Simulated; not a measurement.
## Ligand exchange: SiH3F + C2H10GeSi → SiH2(SiH3)F + C2H8Ge

Species: SiH3F `F[SiH3]`, singlet; C2H10GeSi `C[CH2][GeH2][SiH3]`, singlet; SiH2(SiH3)F, singlet; C2H8Ge (ethylgermane) `C[CH2][GeH3]`, singlet. The partners trade H for SiH3: Si–H and Ge–SiH3 bonds give way to Si–SiH3 and Ge–H.

Shapes, held fixed at every level: PBE0-D4/def2-TZVP. Flexible molecules stand in one conformer, not always the lowest. Programs: an electronic-structure code. Electronic energies: no zero-point or thermal term.

| level | kind | ΔE (kJ/mol) | less CCSD(T)/def2-TZVPP |
| --- | --- | --- | --- |
| PBE-D4/def2-TZVPP | GGA | +18.2 | -7.3 |
| r2SCAN-D4/def2-TZVPP | meta-GGA | +20.7 | -4.8 |
| PBE0-D4/def2-TZVPP | global hybrid | +20.0 | -5.5 |
| wB97M-V/def2-TZVPP | range-separated hybrid | +24.2 | -1.3 |
| B2PLYP/def2-TZVPP | double hybrid | +22.9 | -2.6 |
| MP2/def2-TZVPP | perturbation theory | +30.2 | +4.7 |
| CCSD(T)/def2-TZVPP | coupled cluster or CI | +25.5 | 0.0 |

The highest level, CCSD(T)/def2-TZVPP, gives ΔE = +25.5 kJ/mol; the levels span +18.2 to +30.2. The column of differences is taken from that level and isn't an error. No measured value is set beside it here. Relativity is left out for Ge. Outer-core shells of Ge are correlated, in sets that cover them unevenly.

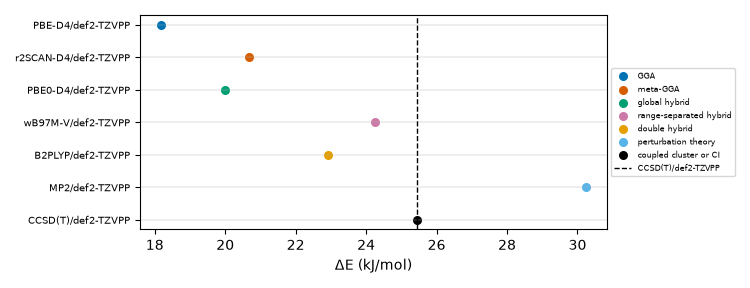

The values of the table, level by level.

Timing: 27 timed runs behind this (inputs of 5 to 14 atoms) took 0.55 to 96 s of wall time each (median 2.6 s), on 2 to 4 threads of AMD EPYC 7R13 or Arm Neoverse V2 (where recorded), plus one NVIDIA H100 GPU for 6 of the runs. Some hosts and some GPUs were shared with other jobs. The program was a development build.
